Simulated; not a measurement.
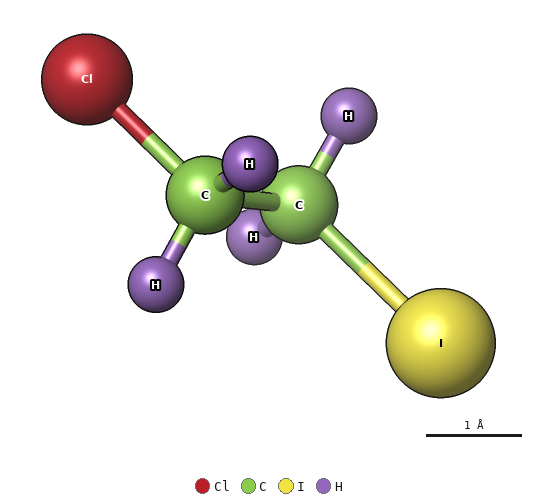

Fig. 1: The structure as given in the input (ball-and-stick view, seen at a tilt). Bond lengths as drawn: C–C 1.50 Å, C–Cl 1.79 Å, C–H 1.09 Å and C–I 2.14 Å.

# Run report: C₂H₄ClI, single-point calculation

C₂H₄ClI, computed with CCSDT(Q)/STO-3G, RHF.

The geometry comes from this level: PBE0-D4/def2-TZVP.

The input:
```yaml
crystal:
  periodic: [false, false, false]
  atoms:
    - {symbol: Cl, position_ang: [2.022830, -0.799650, -0.333200]}
    - {symbol: C, position_ang: [0.692220, 0.332980, 0.047660]}
    - {symbol: C, position_ang: [-0.618920, -0.390790, -0.067420]}
    - {symbol: I, position_ang: [-2.222210, 0.956660, 0.386880]}
    - {symbol: H, position_ang: [0.864230, 0.703020, 1.056620]}
    - {symbol: H, position_ang: [0.762530, 1.159680, -0.656710]}
    - {symbol: H, position_ang: [-0.699330, -1.210000, 0.642460]}
    - {symbol: H, position_ang: [-0.801350, -0.751900, -1.076290]}
basis:
  gaussian:
    orbitals: STO-3G
correlation:
  method: ccsdt_q
  frozen_orbitals: {C: 1, Cl: 5, H: 0, I: 18}
accuracy: low
output:
  orbitals: {seedname: orbitals}
```

Launch command:
```bash
dft run run.yaml --threads 1 --pin off --max-ram 2610MiB --events-out events.jsonl --progress --plain --runs-dir runs
```

The program's output:
```
Functional definition: HF
  name "HF"
  exchange = exact_x
  correlation = 0
792 factors; integrals over basis functions are off by at most 4.7e-8 eV
mean field evaluation 1: about -200882.9040 eV, gradient 2.5e1 eV
mean field evaluation 2: about -200883.0700 eV, gradient 2.5e1 eV
mean field evaluation 4: about -200885.7401 eV, gradient 1.6e0 eV
mean field evaluation 8: about -200885.7534 eV, gradient 1.5e-4 eV
mean field evaluation 16: about -200885.5904 eV, gradient 4.4e-2 eV
mean field -200885.75336560 eV, -7382.4152709315 hartree, gradient 8.7e-7 eV, S^2 0.000000; 0 other end points of the search recorded, 0 dependent functions left out
25 core orbitals not correlated: weight in the atoms' cores, before any rotation towards them, 1.000 or more for the frozen orbitals, at most 0.000 for the correlated occupied ones
reference -200885.75336560 eV, -7382.4152709315 hartree; 18, 18 occupied and 7, 7 virtual orbitals, 792 factors
second order -3.36301921 eV of doubles, -0.00000000 eV of singles
cycle   1  -4.00851546 eV  change   -6.5e-1 eV  update   6.5e-2
cycle   2  -4.35041628 eV  change   -3.4e-1 eV  update   2.6e-2
cycle   3  -4.39417994 eV  change   -4.4e-2 eV  update   6.9e-3
cycle   4  -4.39857921 eV  change   -4.4e-3 eV  update   2.1e-3
cycle   5  -4.39875283 eV  change   -1.7e-4 eV  update   7.3e-4
cycle   6  -4.39849207 eV  change    2.6e-4 eV  update   2.1e-4
cycle   7  -4.39847048 eV  change    2.2e-5 eV  update   6.6e-5
cycle   8  -4.39848911 eV  change   -1.9e-5 eV  update   2.3e-5
cycle   9  -4.39849250 eV  change   -3.4e-6 eV  update   7.7e-6
cycle  10  -4.39849050 eV  change    2.0e-6 eV  update   2.6e-6
perturbative correction -0.00488079 eV, -0.0001793656 hartree
Total energy: -200890.15673689 eV, -7382.5770918416 hartree
```

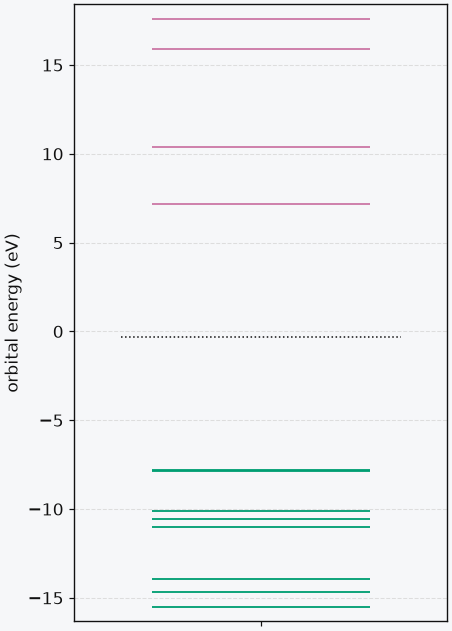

Fig. 2: Orbital energies near the frontier (SCF reference); the dotted line parts filled from empty levels, and levels within 0.02 eV of each other stand side by side. Highest filled −7.82 eV, lowest empty 7.17 eV, 14.99 eV apart.

Summary:

```csv
quantity,value
outcome,converged
total energy,−7382.577092 hartree
SCF energy,−7382.415271 hartree
MP2 energy,−7382.538860 hartree
correlation energy,−0.161821 hartree
basis functions,50
T1 diagnostic,0.004
SCF solution under orbital rotations,stable
HOMO of the SCF reference,−7.82 eV
LUMO of the SCF reference,7.17 eV
hardware,"1 thread of Arm Neoverse V1, 24 GiB of memory available, shared host"
wall time,4.2 s
peak memory,0.16 GiB
```

Remarks:

The input asks for low accuracy.
